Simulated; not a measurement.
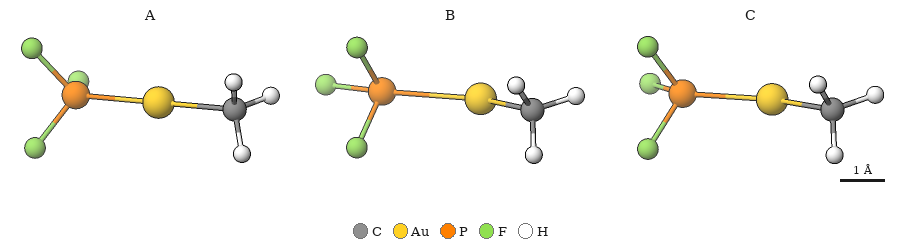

3 geometries from one relaxation of CH3AuF3P, in shuffled order. Style: ball-and-stick. Shown at a tilt.

The start comes from GFN2-xTB.

All numbers below come from RKS PBE0-D4/def2-TZVP. Set-up: force threshold 0.005 eV/Å; at most 150 steps.

Q: Put them in the order of the run, from the start to the converged end.

A: B, C, A. They are steps 0, 3, 15, at +95.0 kJ/mol, +31.0 kJ/mol relative to the last. The energy falls by 95.0 kJ/mol in 14 accepted moves (15 points after the start). The largest force component goes from 2.7 to 0.0029 eV/Å. The line search rejected the trial step at point 8 of the run, counted from 0. The forces were under the threshold at step 10 (counted from 0), but the run went on from there. An F atom moves most after the best rigid fit: 1.23 Å. By element the largest moves are F 1.23 Å, Au 0.77 Å, P 0.51 Å, H 0.49 Å, C 0.08 Å. Some distances before and after: Au–P 2.523 → 2.233 Å, F–P 1.623 → 1.551 Å, F–P 1.589 → 1.551 Å, C–H 1.081 → 1.093 Å. Bond angles that change, for instance: Au–P–F 168.4° → 118.5°, C–Au–P 150.4° → 180.0°, Au–P–F 95.4° → 118.5°.

A run of the PBE0-D4/def2-TZVP relaxation behind this (9 atoms in its input) took 76 s on 4 threads of Arm Neoverse V1. Launch command: `dft run in.yaml --threads 4 --pin off --events-out ev --progress --plain --max-ram 11315MiB`. The host was shared, and the program was a development build.
